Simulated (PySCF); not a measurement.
# Solver options tried on IBr⁻, part 2 of 2

PySCF 2.14.0; each run moves one setting of the base script, with the edits that it forces. Earlier steps stand in the parts before.

### Step 6. Damping 0.8

Run 4 changes damping: none → 0.8.

Contents of input.py:

```python
from pyscf import gto, scf, tdscf

mol = gto.M(
    atom='I 0 0 0; Br 0 0 2.525',
    basis='sbkjc',
    ecp={'I': 'sbkjc', 'Br': 'sbkjc'},
    charge=-1,
    spin=1,
    verbose=4,
)
mf = scf.UHF(mol)
mf.damp = 0.8
mf.diis_start_cycle = 8
mf.kernel()
td = tdscf.TDHF(mf)
td.nstates = 8
td.kernel()
td.analyze(verbose=3)
mf.dip_moment()
print('orbital energies (hartree):', [e[max(0, n-3):n+3].round(4) for e, n in zip(mf.mo_energy, mol.nelec)])
```

Launch:

```bash
$ OMP_NUM_THREADS=1 python input.py
```

Standard output:

```text
PySCF version 2.14.0

[INPUT] verbose = 4
[INPUT] num. atoms = 2
[INPUT] num. electrons = 15
[INPUT] charge = -1
[INPUT] spin (= nelec alpha-beta = 2S) = 1
[INPUT] symmetry False subgroup None
[INPUT] Mole.unit = angstrom
[INPUT] Symbol           X                Y                Z      unit          X                Y                Z       unit  Magmom
[INPUT]  1 I      0.000000000000   0.000000000000   0.000000000000 AA    0.000000000000   0.000000000000   0.000000000000 Bohr   0.0
[INPUT]  2 Br     0.000000000000   0.000000000000   2.525000000000 AA    0.000000000000   0.000000000000   4.771558464527 Bohr   0.0

nuclear repulsion = 10.2691815188436
number of shells = 8
number of NR pGTOs = 40
number of NR cGTOs = 16
basis = sbkjc
ecp = {'I': 'sbkjc', 'Br': 'sbkjc'}

******** <class 'pyscf.scf.uhf.UHF'> ********
method = UHF
initial guess = minao
damping factor = 0.8
level_shift factor = 0
DIIS = <class 'pyscf.scf.diis.CDIIS'>
diis_start_cycle = 8
diis_space = 8
diis_damp = 0
SCF conv_tol = 1e-09
SCF conv_tol_grad = None
SCF max_cycles = 50
direct_scf = True
direct_scf_tol = 1e-13
number electrons alpha = 8  beta = 7
Set gradient conv threshold to 3.16228e-05
init E= -23.7305410114705
[... the frontier-level lines of each cycle are left out ...]

cycle= 1 E= -24.3882231005224  delta_E= -0.658  |g|= 0.0931  |ddm|= 2.33
cycle= 2 E= -24.3913193890711  delta_E= -0.0031  |g|= 0.0748  |ddm|= 0.0546
cycle= 3 E= -24.3932811049444  delta_E= -0.00196  |g|= 0.0603  |ddm|= 0.0439
cycle= 4 E= -24.39454232395  delta_E= -0.00126  |g|= 0.0489  |ddm|= 0.0358
cycle= 5 E= -24.3953639807326  delta_E= -0.000822  |g|= 0.0398  |ddm|= 0.0295
cycle= 6 E= -24.3959058250387  delta_E= -0.000542  |g|= 0.0325  |ddm|= 0.0245
cycle= 7 E= -24.3962672331612  delta_E= -0.000361  |g|= 0.0266  |ddm|= 0.0206
cycle= 8 E= -24.3970129472163  delta_E= -0.000746  |g|= 0.0054  |ddm|= 0.083
cycle= 9 E= -24.3970619644914  delta_E= -4.9e-05  |g|= 0.00212  |ddm|= 0.0315
cycle= 10 E= -24.3970724900621  delta_E= -1.05e-05  |g|= 0.000717  |ddm|= 0.0146
cycle= 11 E= -24.3970738313856  delta_E= -1.34e-06  |g|= 0.000184  |ddm|= 0.00546
cycle= 12 E= -24.3970739093326  delta_E= -7.79e-08  |g|= 3.71e-05  |ddm|= 0.00103
cycle= 13 E= -24.3970739132409  delta_E= -3.91e-09  |g|= 1.37e-05  |ddm|= 0.000193
cycle= 14 E= -24.3970739138602  delta_E= -6.19e-10  |g|= 4.67e-06  |ddm|= 7.98e-05
Extra cycle  E= -24.3970739139191  delta_E= -5.9e-11  |g|= 2.92e-06  |ddm|= 1.3e-05
converged SCF energy = -24.3970739139191  <S^2> = 0.75216662  2S+1 = 2.0021654

******** <class 'pyscf.tdscf.uhf.TDHF'> for <class 'pyscf.scf.uhf.UHF'> ********
nstates = 8
deg_eia_thresh = 1.000e-03
wfnsym = None
conv_tol = 1e-05
eigh lindep = 1e-12
eigh level_shift = 0
eigh max_cycle = 100

Excitation energies (eV)
[ 2.83828169  2.83828169  4.98371654  4.98371654  5.62874021  9.4084036
 10.41692051 10.41692051]

** Excitation energies and oscillator strengths **
Excited State   1:      2.83828 eV    436.83 nm  f=0.0000
Excited State   2:      2.83828 eV    436.83 nm  f=0.0000
Excited State   3:      4.98372 eV    248.78 nm  f=0.0012
Excited State   4:      4.98372 eV    248.78 nm  f=0.0012
Excited State   5:      5.62874 eV    220.27 nm  f=1.0662
Excited State   6:      9.40840 eV    131.78 nm  f=0.1497
Excited State   7:     10.41692 eV    119.02 nm  f=0.0063
Excited State   8:     10.41692 eV    119.02 nm  f=0.0063

WARN: System has nonzero charge -1; the dipole moment is origin-dependent.
Location of origin: [0. 0. 0.]

Dipole moment(X, Y, Z, Debye):  0.00000, -0.00000, -6.04866
orbital energies (hartree): [array([-0.1612, -0.1612, -0.0826,  0.4902,  0.5229,  0.5229]), array([-0.2205, -0.1438, -0.1438,  0.2132,  0.5288,  0.5288])]
```

Run time: 1.2 s. Hardware: 1 thread of Arm Neoverse V1, shared host; peak memory 0.13 GiB.

Result: E(SCF) = -24.397074 Eh (no change), 14 cycles, ⟨S²⟩ = 0.752, excitations 2.84, 2.84, 4.98, 4.98, 5.63 eV.

The script also starts DIIS later, which adds to the count of cycles.

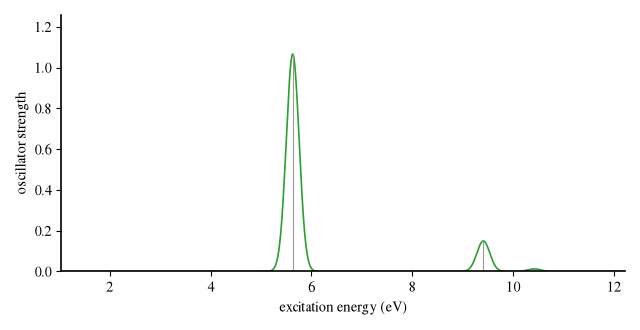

The absorption lines that the run found. Lines are broadened to a width of 0.30 eV (Gaussian).

### Step 7. DIIS space 2

Run 5 changes DIIS space: default → 2.

Contents of input.py:

```python
from pyscf import gto, scf, tdscf

mol = gto.M(
    atom='I 0 0 0; Br 0 0 2.525',
    basis='sbkjc',
    ecp={'I': 'sbkjc', 'Br': 'sbkjc'},
    charge=-1,
    spin=1,
    verbose=4,
)
mf = scf.UHF(mol)
mf.diis_space = 2
mf.kernel()
td = tdscf.TDHF(mf)
td.nstates = 8
td.kernel()
td.analyze(verbose=3)
mf.dip_moment()
print('orbital energies (hartree):', [e[max(0, n-3):n+3].round(4) for e, n in zip(mf.mo_energy, mol.nelec)])
```

Launch:

```bash
$ OMP_NUM_THREADS=1 python input.py
```

Standard output:

```text
PySCF version 2.14.0

[INPUT] verbose = 4
[INPUT] num. atoms = 2
[INPUT] num. electrons = 15
[INPUT] charge = -1
[INPUT] spin (= nelec alpha-beta = 2S) = 1
[INPUT] symmetry False subgroup None
[INPUT] Mole.unit = angstrom
[INPUT] Symbol           X                Y                Z      unit          X                Y                Z       unit  Magmom
[INPUT]  1 I      0.000000000000   0.000000000000   0.000000000000 AA    0.000000000000   0.000000000000   0.000000000000 Bohr   0.0
[INPUT]  2 Br     0.000000000000   0.000000000000   2.525000000000 AA    0.000000000000   0.000000000000   4.771558464527 Bohr   0.0

nuclear repulsion = 10.2691815188436
number of shells = 8
number of NR pGTOs = 40
number of NR cGTOs = 16
basis = sbkjc
ecp = {'I': 'sbkjc', 'Br': 'sbkjc'}

******** <class 'pyscf.scf.uhf.UHF'> ********
method = UHF
initial guess = minao
damping factor = 0
level_shift factor = 0
DIIS = <class 'pyscf.scf.diis.CDIIS'>
diis_start_cycle = 1
diis_space = 2
diis_damp = 0
SCF conv_tol = 1e-09
SCF conv_tol_grad = None
SCF max_cycles = 50
direct_scf = True
direct_scf_tol = 1e-13
number electrons alpha = 8  beta = 7
Set gradient conv threshold to 3.16228e-05
init E= -23.7305410114705
[... the frontier-level lines of each cycle are left out ...]

cycle= 1 E= -24.3882231005224  delta_E= -0.658  |g|= 0.0931  |ddm|= 2.33
cycle= 2 E= -24.3967074966484  delta_E= -0.00848  |g|= 0.0149  |ddm|= 0.243
cycle= 3 E= -24.3970266644672  delta_E= -0.000319  |g|= 0.00443  |ddm|= 0.0894
cycle= 4 E= -24.3970653659186  delta_E= -3.87e-05  |g|= 0.00174  |ddm|= 0.0244
cycle= 5 E= -24.3970729305802  delta_E= -7.56e-06  |g|= 0.000622  |ddm|= 0.0128
cycle= 6 E= -24.397073861008  delta_E= -9.3e-07  |g|= 0.00014  |ddm|= 0.00401
cycle= 7 E= -24.3970739058599  delta_E= -4.49e-08  |g|= 5.2e-05  |ddm|= 0.000613
cycle= 8 E= -24.3970739119598  delta_E= -6.1e-09  |g|= 2.21e-05  |ddm|= 0.000191
cycle= 9 E= -24.3970739135916  delta_E= -1.63e-09  |g|= 9.66e-06  |ddm|= 9.3e-05
cycle= 10 E= -24.3970739139036  delta_E= -3.12e-10  |g|= 3.41e-06  |ddm|= 4.82e-05
Extra cycle  E= -24.3970739139365  delta_E= -3.29e-11  |g|= 2.22e-06  |ddm|= 9.06e-06
converged SCF energy = -24.3970739139365  <S^2> = 0.75216655  2S+1 = 2.0021654

******** <class 'pyscf.tdscf.uhf.TDHF'> for <class 'pyscf.scf.uhf.UHF'> ********
nstates = 8
deg_eia_thresh = 1.000e-03
wfnsym = None
conv_tol = 1e-05
eigh lindep = 1e-12
eigh level_shift = 0
eigh max_cycle = 100

Excitation energies (eV)
[ 2.83828112  2.83828112  4.9837194   4.9837194   5.62874383  9.40840311
 10.41692232 10.41692232]

** Excitation energies and oscillator strengths **
Excited State   1:      2.83828 eV    436.83 nm  f=0.0000
Excited State   2:      2.83828 eV    436.83 nm  f=0.0000
Excited State   3:      4.98372 eV    248.78 nm  f=0.0012
Excited State   4:      4.98372 eV    248.78 nm  f=0.0012
Excited State   5:      5.62874 eV    220.27 nm  f=1.0662
Excited State   6:      9.40840 eV    131.78 nm  f=0.1497
Excited State   7:     10.41692 eV    119.02 nm  f=0.0063
Excited State   8:     10.41692 eV    119.02 nm  f=0.0063

WARN: System has nonzero charge -1; the dipole moment is origin-dependent.
Location of origin: [0. 0. 0.]

Dipole moment(X, Y, Z, Debye): -0.00000,  0.00000, -6.04871
orbital energies (hartree): [array([-0.1612, -0.1612, -0.0826,  0.4902,  0.5229,  0.5229]), array([-0.2205, -0.1438, -0.1438,  0.2132,  0.5288,  0.5288])]
```

Wall time 1.2 s (1 thread of Arm Neoverse V1, shared host).

Outcome: E(SCF) = -24.397074 Eh (no change), 10 cycles, ⟨S²⟩ = 0.752, excitations 2.84, 2.84, 4.98, 4.98, 5.63 eV.

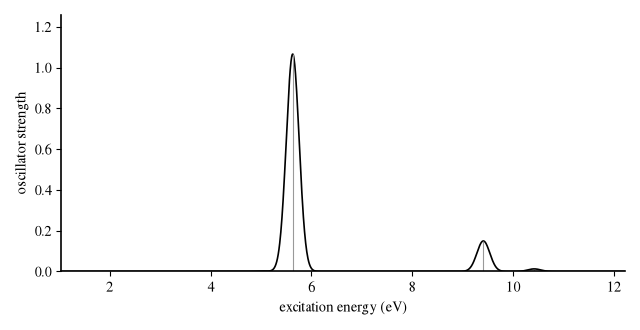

The absorption lines that the run found. Lines are broadened to a width of 0.30 eV (Gaussian).

### Step 8. DIIS space off

Run 6 changes DIIS space: default → off.

Contents of input.py:

```python
from pyscf import gto, scf, tdscf

mol = gto.M(
    atom='I 0 0 0; Br 0 0 2.525',
    basis='sbkjc',
    ecp={'I': 'sbkjc', 'Br': 'sbkjc'},
    charge=-1,
    spin=1,
    verbose=4,
)
mf = scf.UHF(mol)
mf.diis = False
mf.kernel()
td = tdscf.TDHF(mf)
td.nstates = 8
td.kernel()
td.analyze(verbose=3)
mf.dip_moment()
print('orbital energies (hartree):', [e[max(0, n-3):n+3].round(4) for e, n in zip(mf.mo_energy, mol.nelec)])
```

Launch:

```bash
$ OMP_NUM_THREADS=1 python input.py
```

Standard output:

```text
PySCF version 2.14.0

[INPUT] verbose = 4
[INPUT] num. atoms = 2
[INPUT] num. electrons = 15
[INPUT] charge = -1
[INPUT] spin (= nelec alpha-beta = 2S) = 1
[INPUT] symmetry False subgroup None
[INPUT] Mole.unit = angstrom
[INPUT] Symbol           X                Y                Z      unit          X                Y                Z       unit  Magmom
[INPUT]  1 I      0.000000000000   0.000000000000   0.000000000000 AA    0.000000000000   0.000000000000   0.000000000000 Bohr   0.0
[INPUT]  2 Br     0.000000000000   0.000000000000   2.525000000000 AA    0.000000000000   0.000000000000   4.771558464527 Bohr   0.0

nuclear repulsion = 10.2691815188436
number of shells = 8
number of NR pGTOs = 40
number of NR cGTOs = 16
basis = sbkjc
ecp = {'I': 'sbkjc', 'Br': 'sbkjc'}

******** <class 'pyscf.scf.uhf.UHF'> ********
method = UHF
initial guess = minao
damping factor = 0
level_shift factor = 0
DIIS disabled
SCF conv_tol = 1e-09
SCF conv_tol_grad = None
SCF max_cycles = 50
direct_scf = True
direct_scf_tol = 1e-13
number electrons alpha = 8  beta = 7
Set gradient conv threshold to 3.16228e-05
init E= -23.7305410114705
[... the frontier-level lines of each cycle are left out ...]

cycle= 1 E= -24.3882231005224  delta_E= -0.658  |g|= 0.0931  |ddm|= 2.33
cycle= 2 E= -24.3967074966484  delta_E= -0.00848  |g|= 0.0149  |ddm|= 0.243
cycle= 3 E= -24.3970224287971  delta_E= -0.000315  |g|= 0.00461  |ddm|= 0.0863
cycle= 4 E= -24.3970618799304  delta_E= -3.95e-05  |g|= 0.00206  |ddm|= 0.0234
cycle= 5 E= -24.3970706993537  delta_E= -8.82e-06  |g|= 0.00107  |ddm|= 0.011
cycle= 6 E= -24.3970730159907  delta_E= -2.32e-06  |g|= 0.00056  |ddm|= 0.00498
cycle= 7 E= -24.3970736561148  delta_E= -6.4e-07  |g|= 0.000298  |ddm|= 0.00247
cycle= 8 E= -24.397073838097  delta_E= -1.82e-07  |g|= 0.00016  |ddm|= 0.00124
cycle= 9 E= -24.3970738910773  delta_E= -5.3e-08  |g|= 8.64e-05  |ddm|= 0.000632
cycle= 10 E= -24.3970739068694  delta_E= -1.58e-08  |g|= 4.72e-05  |ddm|= 0.000327
cycle= 11 E= -24.3970739116967  delta_E= -4.83e-09  |g|= 2.61e-05  |ddm|= 0.000171
cycle= 12 E= -24.3970739132137  delta_E= -1.52e-09  |g|= 1.46e-05  |ddm|= 9.06e-05
cycle= 13 E= -24.3970739137051  delta_E= -4.91e-10  |g|= 8.3e-06  |ddm|= 4.87e-05
Extra cycle  E= -24.3970739138695  delta_E= -1.64e-10  |g|= 4.8e-06  |ddm|= 2.66e-05
converged SCF energy = -24.3970739138695  <S^2> = 0.7521659  2S+1 = 2.0021647

******** <class 'pyscf.tdscf.uhf.TDHF'> for <class 'pyscf.scf.uhf.UHF'> ********
nstates = 8
deg_eia_thresh = 1.000e-03
wfnsym = None
conv_tol = 1e-05
eigh lindep = 1e-12
eigh level_shift = 0
eigh max_cycle = 100

Excitation energies (eV)
[ 2.83829796  2.83829796  4.98373017  4.98373017  5.62873762  9.40839841
 10.41690796 10.41690796]

** Excitation energies and oscillator strengths **
Excited State   1:      2.83830 eV    436.83 nm  f=0.0000
Excited State   2:      2.83830 eV    436.83 nm  f=0.0000
Excited State   3:      4.98373 eV    248.78 nm  f=0.0012
Excited State   4:      4.98373 eV    248.78 nm  f=0.0012
Excited State   5:      5.62874 eV    220.27 nm  f=1.0662
Excited State   6:      9.40840 eV    131.78 nm  f=0.1497
Excited State   7:     10.41691 eV    119.02 nm  f=0.0063
Excited State   8:     10.41691 eV    119.02 nm  f=0.0063

WARN: System has nonzero charge -1; the dipole moment is origin-dependent.
Location of origin: [0. 0. 0.]

Dipole moment(X, Y, Z, Debye): -0.00000, -0.00000, -6.04860
orbital energies (hartree): [array([-0.1612, -0.1612, -0.0826,  0.4902,  0.5229,  0.5229]), array([-0.2205, -0.1438, -0.1438,  0.2132,  0.5288,  0.5288])]
```

Wall time 1.2 s (1 thread of Arm Neoverse V1, shared host).

Result: E(SCF) = -24.397074 Eh (no change), 13 cycles, ⟨S²⟩ = 0.752, excitations 2.84, 2.84, 4.98, 4.98, 5.63 eV.

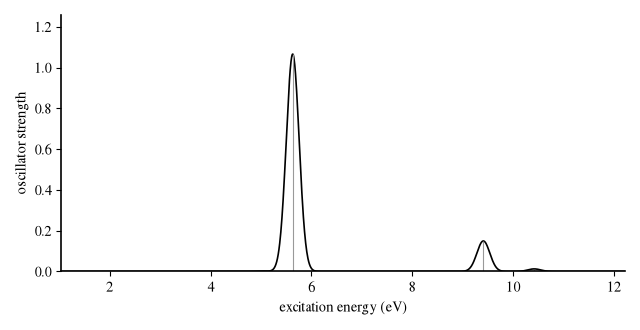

The absorption lines that the run found. Lines are broadened to a width of 0.30 eV (Gaussian).

### Step 9. Comparison

The summary covers parts 1 to 2.

```tsv
run	E(SCF) (hartree)	from base (eV)	cycles	gap, α spin (eV)	after the SCF
base	-24.397074	0	9	15.59	lowest root found 2.84 eV
initial guess random	-24.397074	0.0000	9	15.59	lowest root found 2.84 eV
DIIS space 4	-24.397074	0.0000	9	15.59	lowest root found 2.84 eV
second-order solver on	-24.397074	0.0000	2 macro	15.59	lowest root found 2.84 eV
damping 0.8	-24.397074	0.0000	14	15.59	lowest root found 2.84 eV
DIIS space 2	-24.397074	0.0000	10	15.59	lowest root found 2.84 eV
DIIS space off	-24.397074	0.0000	13	15.59	lowest root found 2.84 eV
```

Wall time on 1 thread of Arm Neoverse V1, shared host, start-up included: base 1.1 s; initial guess random 1.1 s; DIIS space 4 1.1 s; second-order solver on 1.1 s; damping 0.8 1.2 s; DIIS space 2 1.2 s; DIIS space off 1.2 s.

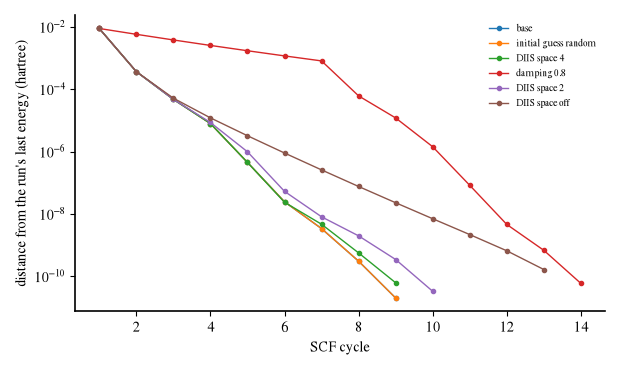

How each run approaches its own final energy.

With initial guess random or DIIS space 4 or second-order solver on or damping 0.8 or DIIS space 2 or DIIS space off the SCF ends at the base energy. PySCF falls back to minao for a guess that it doesn't know or can't read, so that run repeats the base. The base needs 9 cycles and the run with damping 0.8 needs 14.
